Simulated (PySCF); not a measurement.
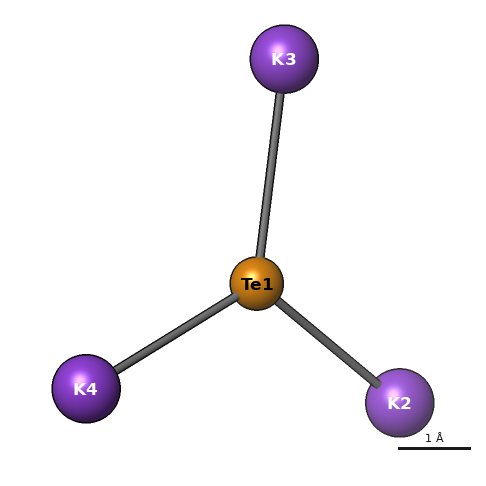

The view is orthographic, and the bar gives the scale. Charge +1, singlet. The geometry was computed by an optimisation with PBE0/def2-TZVP with core potentials.

Write Cartesian coordinates in Å in the frame of the picture: x to the right, y up, z towards the viewer, origin at the mean of the atomic positions.

```xyz
4
K3Te
Te   0.00   0.00   0.00
K    1.99  -1.66  -1.82
K    0.38   3.13   0.32
K   -2.38  -1.47   1.50
```

The run behind this (4 atoms in its input) took 47 s of wall time on 4 threads (processor not recorded).
